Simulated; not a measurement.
# An Al vacancy in corundum Al2O3, 119 atoms, charge 0, part 4 of 4

unnamed code, PAW. The steps go on from the part before.

## Step 5: HSE06 on the same atoms

The input, in.yaml:

```yaml
crystal:
  lattice:
    - [9.547862, 0.000000, 0.000000]
    - [-4.773931, 8.268691, 0.000000]
    - [0.000000, 0.000000, 13.013576]
  atoms:
    - { symbol: Al, position: [0.332817, 0.160064, 0.182608] }
    - { symbol: Al, position: [0.329229, 0.665728, 0.183794] }
    - { symbol: Al, position: [0.832608, 0.167168, 0.185809] }
    - { symbol: Al, position: [0.835005, 0.668650, 0.182943] }
    - { symbol: Al, position: [0.167217, 0.334656, 0.018422] }
    - { symbol: Al, position: [0.166107, 0.832569, 0.018472] }
    - { symbol: Al, position: [0.665266, 0.333001, 0.019074] }
    - { symbol: Al, position: [0.666546, 0.832090, 0.018684] }
    - { symbol: Al, position: [0.168193, 0.329582, 0.312882] }
    - { symbol: Al, position: [0.164231, 0.829606, 0.314654] }
    - { symbol: Al, position: [0.662740, 0.339725, 0.313794] }
    - { symbol: Al, position: [0.665405, 0.828954, 0.313409] }
    - { symbol: Al, position: [0.161975, 0.330841, 0.518881] }
    - { symbol: Al, position: [0.169917, 0.822567, 0.517982] }
    - { symbol: Al, position: [0.664994, 0.332856, 0.520917] }
    - { symbol: Al, position: [0.687867, 0.850067, 0.522848] }
    - { symbol: Al, position: [0.998674, 0.997179, 0.351606] }
    - { symbol: Al, position: [0.999014, 0.498504, 0.352787] }
    - { symbol: Al, position: [0.497040, 0.002164, 0.349532] }
    - { symbol: Al, position: [0.998271, 0.999432, 0.148093] }
    - { symbol: Al, position: [0.998825, 0.498506, 0.148639] }
    - { symbol: Al, position: [0.501429, 0.999213, 0.146852] }
    - { symbol: Al, position: [0.499186, 0.501135, 0.156933] }
    - { symbol: Al, position: [0.005231, 0.001244, 0.649474] }
    - { symbol: Al, position: [0.998050, 0.499368, 0.648751] }
    - { symbol: Al, position: [0.500527, 0.999849, 0.650158] }
    - { symbol: Al, position: [0.500210, 0.497808, 0.649664] }
    - { symbol: Al, position: [0.000265, 0.999859, 0.852722] }
    - { symbol: Al, position: [0.000273, 0.500187, 0.852524] }
    - { symbol: Al, position: [0.500272, 0.998622, 0.852762] }
    - { symbol: Al, position: [0.500775, 0.500561, 0.852234] }
    - { symbol: Al, position: [0.334547, 0.165573, 0.685569] }
    - { symbol: Al, position: [0.330981, 0.667134, 0.678733] }
    - { symbol: Al, position: [0.834198, 0.165990, 0.686745] }
    - { symbol: Al, position: [0.835672, 0.667257, 0.685473] }
    - { symbol: Al, position: [0.325721, 0.159379, 0.482274] }
    - { symbol: Al, position: [0.419730, 0.648001, 0.453026] }
    - { symbol: Al, position: [0.833300, 0.170270, 0.481871] }
    - { symbol: Al, position: [0.825272, 0.664148, 0.478965] }
    - { symbol: Al, position: [0.335306, 0.168309, 0.980095] }
    - { symbol: Al, position: [0.333627, 0.665887, 0.980617] }
    - { symbol: Al, position: [0.833414, 0.166479, 0.981497] }
    - { symbol: Al, position: [0.831884, 0.666232, 0.980549] }
    - { symbol: Al, position: [0.168634, 0.334647, 0.813967] }
    - { symbol: Al, position: [0.167139, 0.832027, 0.814693] }
    - { symbol: Al, position: [0.666874, 0.332815, 0.815183] }
    - { symbol: Al, position: [0.666505, 0.832607, 0.814385] }
    - { symbol: O, position: [0.151115, 0.996538, 0.248620] }
    - { symbol: O, position: [0.151052, 0.497649, 0.249682] }
    - { symbol: O, position: [0.653087, 0.000570, 0.248890] }
    - { symbol: O, position: [0.658168, 0.497467, 0.240043], spin: 0.167 }
    - { symbol: O, position: [0.333645, 0.012526, 0.082364] }
    - { symbol: O, position: [0.333034, 0.513620, 0.082891] }
    - { symbol: O, position: [0.832588, 0.013142, 0.083106] }
    - { symbol: O, position: [0.834520, 0.513336, 0.081106] }
    - { symbol: O, position: [0.998254, 0.150632, 0.249281] }
    - { symbol: O, position: [0.999039, 0.651987, 0.247703] }
    - { symbol: O, position: [0.499826, 0.152966, 0.249099] }
    - { symbol: O, position: [0.498717, 0.662044, 0.244432], spin: 0.167 }
    - { symbol: O, position: [0.333209, 0.335260, 0.238134], spin: 0.167 }
    - { symbol: O, position: [0.345836, 0.847666, 0.248355] }
    - { symbol: O, position: [0.844955, 0.346818, 0.250086] }
    - { symbol: O, position: [0.845967, 0.845476, 0.250454] }
    - { symbol: O, position: [0.178092, 0.164722, 0.081488] }
    - { symbol: O, position: [0.178985, 0.665588, 0.082756] }
    - { symbol: O, position: [0.680519, 0.166829, 0.082726] }
    - { symbol: O, position: [0.680094, 0.666621, 0.082802] }
    - { symbol: O, position: [0.181271, 0.010259, 0.583834] }
    - { symbol: O, position: [0.174890, 0.503475, 0.590382] }
    - { symbol: O, position: [0.682311, 0.016859, 0.584756] }
    - { symbol: O, position: [0.679038, 0.513796, 0.582834] }
    - { symbol: O, position: [0.161165, 0.171551, 0.416834] }
    - { symbol: O, position: [0.160534, 0.678264, 0.414830] }
    - { symbol: O, position: [0.663911, 0.179833, 0.415924] }
    - { symbol: O, position: [0.658060, 0.691519, 0.424017], spin: 0.167 }
    - { symbol: O, position: [0.008390, 0.330510, 0.416702] }
    - { symbol: O, position: [0.008321, 0.828867, 0.416176] }
    - { symbol: O, position: [0.511606, 0.311803, 0.418381], spin: 0.167 }
    - { symbol: O, position: [0.521564, 0.846930, 0.414130] }
    - { symbol: O, position: [0.014209, 0.180484, 0.916757] }
    - { symbol: O, position: [0.013319, 0.680342, 0.916906] }
    - { symbol: O, position: [0.514346, 0.179966, 0.916464] }
    - { symbol: O, position: [0.513933, 0.680107, 0.916116] }
    - { symbol: O, position: [0.998947, 0.345297, 0.751563] }
    - { symbol: O, position: [0.001577, 0.847249, 0.751338] }
    - { symbol: O, position: [0.500313, 0.346676, 0.750318] }
    - { symbol: O, position: [0.500698, 0.846022, 0.749775] }
    - { symbol: O, position: [0.485082, 0.318498, 0.082253] }
    - { symbol: O, position: [0.485587, 0.820435, 0.080694] }
    - { symbol: O, position: [0.985964, 0.318990, 0.083274] }
    - { symbol: O, position: [0.986031, 0.820120, 0.082659] }
    - { symbol: O, position: [0.487027, 0.165947, 0.586505] }
    - { symbol: O, position: [0.492935, 0.669090, 0.582901] }
    - { symbol: O, position: [0.985182, 0.164845, 0.584726] }
    - { symbol: O, position: [0.984156, 0.663631, 0.583487] }
    - { symbol: O, position: [0.333161, 0.318107, 0.582656] }
    - { symbol: O, position: [0.332312, 0.824129, 0.591225] }
    - { symbol: O, position: [0.832011, 0.319190, 0.583805] }
    - { symbol: O, position: [0.839388, 0.821855, 0.586373] }
    - { symbol: O, position: [0.300985, 0.458468, 0.414053], spin: 0.167 }
    - { symbol: O, position: [0.316782, 0.982489, 0.416436] }
    - { symbol: O, position: [0.814964, 0.485890, 0.415493] }
    - { symbol: O, position: [0.823940, 0.992594, 0.417635] }
    - { symbol: O, position: [0.319743, 0.333673, 0.915751] }
    - { symbol: O, position: [0.319068, 0.832354, 0.916768] }
    - { symbol: O, position: [0.819999, 0.333392, 0.916765] }
    - { symbol: O, position: [0.819598, 0.833091, 0.916443] }
    - { symbol: O, position: [0.347661, 0.001216, 0.753216] }
    - { symbol: O, position: [0.348687, 0.501352, 0.748464] }
    - { symbol: O, position: [0.848034, 0.999561, 0.750659] }
    - { symbol: O, position: [0.846343, 0.499055, 0.750233] }
    - { symbol: O, position: [0.154385, 0.153275, 0.750086] }
    - { symbol: O, position: [0.151900, 0.651595, 0.750816] }
    - { symbol: O, position: [0.653911, 0.152646, 0.750995] }
    - { symbol: O, position: [0.654334, 0.652704, 0.749887] }
    - { symbol: O, position: [0.167078, 0.486112, 0.916247] }
    - { symbol: O, position: [0.167302, 0.987097, 0.917435] }
    - { symbol: O, position: [0.666534, 0.485704, 0.916196] }
    - { symbol: O, position: [0.667120, 0.985954, 0.916654] }
  symmetry: { detect: false }
kpoints:
  mp_grid: { grid: [1, 1, 1], shift: [0.25, 0.25, 0.25] }
hamiltonian:
  xc: hse06
magnetization:
  spin_polarized: true
scf:
  occupations: { method: fermi_dirac, width: 0.01 }
output:
  forces: true
  eigenvalues: true
  populations: true
  eigenstates: { kpoints: [[0.25, 0.25, 0.25]], e_range: [-6.0, 6.0], localisation: true }
  write_density: true
  write_potential: true
  elf: true
  volumetric_format: npy
```

Started as:

```console
$ dft run in.yaml --threads 4 --pin off --max-ram 42750MiB --runs-dir r --events-out ev --progress --plain --backend cuda --devices 0, --max-vram 37GiB
```

The program printed:

```text
Pseudopotentials: kind: paw
Functional definition: HSE06
  parameter a = 0.25
  parameter omega = 0.11/bohr
  exchange = pbe_x - a*pbe_x_sr(omega) + a*exact_x_sr(omega)
  correlation = pbe_c
Crystal: 119 atoms, lattice volume = 1027.400 Å³
Basis set: ecut = 420 eV, 20023 PW (Γ), exchange–correlation on 128×128×180 points (8 copies of the dense FFT grid, shifted against one another)
Bands: 407, of which v1, the nominal top of the filled ones, is band 287 counted from 1 (286 counted from 0)
Symmetry: 1 space group operations
k-points: 1
Non-local potential: Al, projectors of the file, l = 0: 2, l = 1: 2, l = 2: 1
Non-local potential: O, projectors of the file, l = 0: 2, l = 1: 2, l = 2: 1
PAW form: soft (Blöchl's): semilocal exchange-correlation on the pseudo side does not see the compensation charge
PAW frozen core: Al, regenerated for the run's functional, and the local potential with it (the file was generated under x = pbe(κ = 0.804, μ = 0.2195149727645171), c = pbe(β = 0.06672455060314922))
PAW frozen core: O, regenerated for the run's functional, and the local potential with it (the file was generated under x = pbe(κ = 0.804, μ = 0.2195149727645171), c = pbe(β = 0.06672455060314922))
PAW one-centre angular grid: Al, 110 points (default); XC on 64 Gauss nodes
PAW one-centre angular grid: O, 110 points (default); XC on 96 Gauss nodes
Initial density: superposition of atomic densities (chi_scale 0.1, normalization cell, long waves kept (reshape's long-wave potential 0.19 eV rms))
Starting moments: Σ|m| = 1.002 μB on 6 of 119 sites
Initial wavefunctions: pseudopotential atomic-orbital guess
Functional: x = pbe(κ = 0.804, μ = 0.2195149727645171), c = pbe(β = 0.06672455060314922), warm-up for x = pbe(κ = 0.804, μ = 0.2195149727645171) + 0.25 (exact − pbe) at short range (hse, ω = 0.20786987370883472 Å⁻¹), c = pbe(β = 0.06672455060314922); HSE06 as pw.x's `hse` composes it (authors' and Libxc's form: `xc: wpbeh`)
iter 1 solved again at ethr=3.08e-2 eV; its pass at ethr=1.00e-1 eV (dr2=1.77e2 eV) is discarded
SCF iter   1: F=—  HF=-66329.307930 eV  |F-HF|=—  |Δ(HF+E_count)|=         —  Δρ=6.72e-2 (↑6.59e-2 ↓6.72e-2)  dr2=1.76e2  dr2_m=5.97e-1  M=1.000 μB ∫|m|=1.128 μB  β_m=0.30  ethr=3.08e-2  ⟨swp⟩=2.0  Hψ=4522  notcnv=0
preconditioner: auto → none  [insulator: Δε(μ)=0.191 eV  Ē_g=18.408 eV  σ=0.010 eV  W_gap=1.00  n_scr=250 (ndim 8)  ℏωp=27.7 eV  f_vac=0.000  D(μ)=0.01/eV (n_scr^D=0)]
SCF iter   2: F=—  HF=-66290.733147 eV  |F-HF|=—  |Δ(HF+E_count)|=    3.86e1  Δρ=3.57e-2 (↑3.24e-2 ↓3.57e-2)  dr2=6.02e1  dr2_m=1.56e-1  M=0.091 μB ∫|m|=0.270 μB  β_m=0.30  ethr=3.07e-2  ⟨swp⟩=4.0  Hψ=1932  notcnv=0
[... 1 line left out ...]
spin=Collinear: Kerker preconditioning applied to the charge; magnetization (m = ρ↑ − ρ↓) channel mixes plain (no charge-response kernel on spin).
[... 14 lines left out ...]
spin-set hold released at iteration 15 (site moments' squared step at or under half its running peak, from the soft ceiling on): the magnetisation degrees of freedom join the quasi-Newton model from the next iteration; the mixer history was flushed
[... 4 lines left out ...]
Initial density: handed on by an earlier stage of this run
Starting moments: Σ|m| = 1.002 μB on 6 of 119 sites; this step starts from the density that it was given
Initial wavefunctions: those handed on with the density
Functional: x = pbe(κ = 0.804, μ = 0.2195149727645171) + 0.25 (exact − pbe) at short range (hse, ω = 0.20786987370883472 Å⁻¹), c = pbe(β = 0.06672455060314922); HSE06 as pw.x's `hse` composes it (authors' and Libxc's form: `xc: wpbeh`)
[... 1 line left out ...]
Frozen-core exchange: fock
[... from here the SCF cycle lines were not kept, up to the last twenty ...]
[... 1 line left out ...]
hybrid outer 1: dexx = +2.498e-1 eV, tail = 2.40e-1 eV
[... 1 line left out ...]
hybrid outer 2: dexx = +2.843e-2 eV, tail = 6.68e-2 eV, magnetization grown 1.0752 times (not accepted), Δε = 1.63e-1 eV (about 1.45e-1 eV left of the loop's levels), ΔF = 2.20e-1 eV/Å (tail 6.69e-1)
[... 1 line left out ...]
hybrid outer 3: dexx = +9.691e-3 eV, tail = 3.47e-2 eV, magnetization grown 1.0334 times (not accepted), Δε = 9.36e-2 eV (about 1.26e-1 eV left of the loop's levels), ΔF = 1.42e-1 eV/Å (tail 5.87e-1)
[... 1 line left out ...]
[... 20 lines left out ...]
preconditioner: auto → none  [insulator: Δε(μ)=0.228 eV  Ē_g=19.973 eV  σ=0.010 eV  W_gap=1.00  n_scr=250 (ndim 8)  ℏωp=27.7 eV  f_vac=0.001  D(μ)=0.00/eV (n_scr^D=0)]
[... 4 lines left out ...]
SCF 16 converged in 30 iterations: F = -66297.837191 eV  dr2 = 5.80e-12
  Residual-converged pass: ⟨swp⟩=3.0  Hψ=1392  notcnv=0  max |occ|·‖R‖ = 2.5e-7 eV (tolerance 2.7e-7 eV)  dr2=5.48e-12  dr2_m=6.61e-12  dr2_onsite=1.37e-12  max |Δocc| = 1.3e-14
hybrid outer 15: dexx = +7.758e-4 eV, tail = 2.28e-5 eV, magnetization grown 1.0134 times (not accepted), Δε = 1.28e-2 eV (about 6.69e-3 eV left of the loop's levels), ΔF = 1.90e-2 eV/Å (tail 9.91e-3)
[... 10 lines left out ...]
SCF 17 converged in 10 iterations: F = -66297.837191 eV  dr2 = 6.45e-11
  Residual-converged pass: ⟨swp⟩=2.5  Hψ=1351  notcnv=0  max |occ|·‖R‖ = 2.7e-7 eV (tolerance 2.7e-7 eV)  dr2=6.26e-11  dr2_m=8.67e-12  dr2_onsite=2.55e-12  max |Δocc| = 0.0e0
hybrid outer 16: dexx = +8.013e-9 eV, tail = 2.23e-9 eV, Δε = 4.39e-5 eV (about 1.72e-5 eV left of the loop's levels), ΔF = 1.56e-4 eV/Å (tail 8.92e-5)
NSCF: frozen V_eff on 1 k-points
this state was not tested for a lower state beside it, because the functional holds exact exchange (a hybrid, or Hartree-Fock), whose exchange loop this test does not read (fock_operator); the stability check (scf.self_checks: high) cannot read this state: a pseudopotential is PAW: the check reads norm-conserving sets alone
hybrid SCF converged: 16 outer / 271 inner (+52 warm-up), last move |dexx| = 8.01e-9 eV, tail = 2.23e-9 eV
Magnetization: 3.0000 μB (288.0000 up, 285.0000 down)
Absolute magnetization: 3.4174 μB (∫|ρ↑−ρ↓|, with the PAW one-centre terms)
Spin contamination: 0.0181 ħ² per cell (⟨S²⟩ above its minimum at these occupations)
Per-site moments (μB) at R_I (Å): [(-0.0023043649771665523, 0.7509285243908791), (-0.000302907983681306, 0.749296991003605), (3.1606081413620105e-6, 0.7623514628753518), (-0.0001073286914464565, 0.7510076917065538), (-0.00028530320258614804, 0.7633901306572536), (-8.977604695544235e-6, 0.7664978916622607), (-0.00015728178134604383, 0.7624689136874384), (-4.997864011764706e-5, 0.7621022956119567), [...]
Free energy (F): -66297.837191 eV
Harris-Foulkes:  -66297.837191 eV  (|F-HF|=5.82e-11)
Internal energy: -66297.837189 eV  (E = F + TS)
E sigma→0 (E₀):  -66297.837190 eV
Entropy (-TS):   -0.000003 eV (-0.000 meV/atom)
Fermi energy:    6.920425 eV
--- Per-component energies (eV) ---
  E_band       = -392.050965
  E_kinetic    = 14233.237791
  E_local      = -24126.075690  (includes V_loc(G=0)·N_el)
  E_nonlocal   = 3792.059150
  E_hartree    = 8953.745697
  E_xc         = -5894.301029
  E_vxc        = -6653.988378  (∫ρ·V_xc dr)
  E_exx        = -1627.426309  (= α·E_x^exact, valence–valence)
  E_paw        = -33204.819064  (= ΣΔE_a)
  E_vpaw       = -2290.102981  (= ΣTr[D̂ρ^β])
  E_aug_tail   = 0.180366  (compensation charges beyond the density's cutoff)
  E_ewald      = -28420.410731
  E_core_change = -4.027370  (= ΣΔE_core)
  E_smearing   = -0.000003  (= −TS)
  E_closure    = 0.000000  (closes the sum)
  Σ components = -66297.837191   (vs F -66297.837191, Δ=-1.46e-11)
--- Forces (eV/Å), atoms counted from 1 ---
  atom   1  Al     0.58340514    -0.88608993    -0.65154408
  atom   2  Al     0.46536207     0.31644061    -0.00028597
[... 6 atoms left out ...]
  atom   9  Al    -0.93988333     0.20633841     0.80474165
[... 1 atom left out ...]
  atom  11  Al     0.76782102     0.43769773    -0.93935445
  atom  12  Al    -0.19335470    -0.29118611    -0.21298818
  atom  13  Al     0.23195784    -0.44593277    -0.64824732
[... 1 atom left out ...]
  atom  15  Al     0.68568481     0.16220643     0.66593907
[... 7 atoms left out ...]
  atom  23  Al     0.46390285     1.08697118    -0.29055758
[... 9 atoms left out ...]
  atom  33  Al     0.19586878     0.78947663     0.26111510
[... 2 atoms left out ...]
  atom  36  Al    -0.68735864    -0.84134107     0.69248719
[... 14 atoms left out ...]
  atom  51  O     -0.20241036    -0.47854942     0.25426517
[... 7 atoms left out ...]
  atom  59  O     -0.23888941    -0.24092219    -0.03611273
  atom  60  O      0.00109539    -0.05535143    -0.09273355
[... 14 atoms left out ...]
  atom  75  O      0.08496797     0.09815948     0.27295527
[... 2 atoms left out ...]
  atom  78  O      0.06203362    -0.11099295    -0.16214503
[... 21 atoms left out ...]
  atom 100  O      0.07685834     0.15280009     0.23403427
[... 19 atoms left out ...]
  max |Σ_I F_I| component: 1.31e-5 eV/Å
--- Band table (eV) ---
[... 2 lines left out ...]
--- Löwdin populations: 119 sites ---
  site symbol       q [e]    m [muB]
     0     Al      1.6638    -0.0181
     1     Al      1.6732    -0.0031
[... 6 atoms left out ...]
     8     Al      1.6410    -0.0156
[... 2 atoms left out ...]
    11     Al      1.6575    -0.0035
[... 10 atoms left out ...]
    22     Al      1.6658    -0.0177
[... 27 atoms left out ...]
    50      O      6.7683     0.2107
[... 7 atoms left out ...]
    58      O      6.8246     0.0741
    59      O      6.5266     0.6454
[... 14 atoms left out ...]
    74      O      6.8296     0.0141
[... 2 atoms left out ...]
    77      O      6.4681     0.7614
[... 21 atoms left out ...]
    99      O      6.8416     0.0829
[... 19 atoms left out ...]
  spilling = 0.008242 (of n_electrons = 573.000000)
```

Wall time 5.7 min (1 × NVIDIA H100 80GB HBM3 with 4 threads of AMD EPYC 7R13, shared host); peak host memory 3.6 GiB.

At the single k point (¼, ¼, ¼) the filled levels end at 6.807 eV and the empty ones begin at 7.034 eV, a spacing of 0.23 eV.

The states next to the gap (eigenstates.tsv), from the top filled level:

| level (eV) | spin | filling | atoms sharing it | main element | its share | largest atom |
| --- | --- | --- | --- | --- | --- | --- |
| -0.48 | up | 1.00 | 5.2 | O | 0.95 | O97 (0.41) |
| -0.42 | down | 1.00 | 15.0 | O | 0.95 | O73 (0.17) |
| -0.36 | up | 1.00 | 3.8 | O | 0.95 | O59 (0.48) |
| -0.26 | down | 1.00 | 5.7 | O | 0.95 | O97 (0.38) |
| -0.13 | down | 1.00 | 7.0 | O | 0.95 | O59 (0.34) |
| 0.00 | down | 1.00 | 6.4 | O | 0.95 | O51 (0.30) |
| 0.23 | down | 0.00 | 6.5 | O | 0.95 | O69 (0.33) |
| 0.64 | down | 0.00 | 3.3 | O | 0.96 | O60 (0.53) |

Where the spin sits (Löwdin, μB): O78 +0.76, O60 +0.65, O69 +0.40, O73 +0.24, O51 +0.21, O74 +0.15.

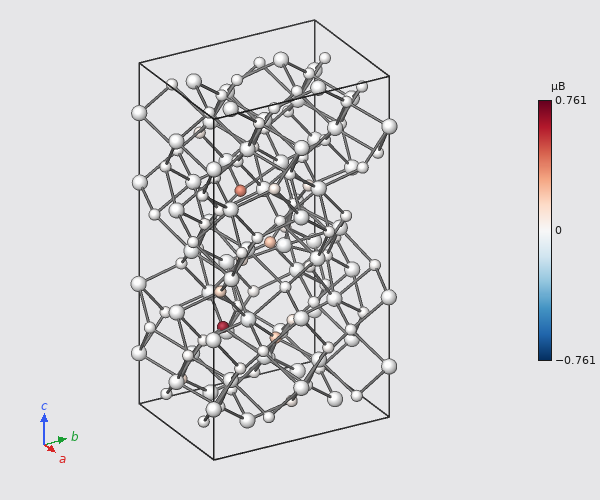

The cell with each atom coloured by its Löwdin moment.

## Step 6: Outcome

This closing draws on all 4 parts.

```
                   level           time  top filled to lowest empty (eV)  moment (μB)
      PBEsol, relaxation     27 s (GPU)                             0.09         3.00
                   HSE06  2.4 min (GPU)                             0.58         3.00
HSE06, at the band's top  5.7 min (GPU)                             0.23         3.00
```

| quantity | value |
| --- | --- |
| relaxation | 6 recorded steps, 2.30 eV gained |
| largest shift | 0.21 Å (O78) |
| barrier forwards, backwards | 2.07, 2.07 eV |
| jump | Al by 3.25 Å |
| band iterations | 21 |
| top less start by HSE06 | 2.29 eV |
| largest local moment | +0.76 μB on O |

**What this shows.** The relaxation lowers the energy by 2.30 eV; the largest shift is 0.21 Å (O78). The PBEsol barrier is 2.07 eV forwards and 2.07 eV back, about 80 times kT at 300 K. The cell's size and k points aren't converged for it. The program's check left the order of the top open. On the same two geometries HSE06 gives 2.29 eV. At the same k points, PBEsol gives a spacing 0.49 eV smaller than the 0.58 eV of HSE06. In a defect cell this spacing can involve defect levels, so it need not be the gap.
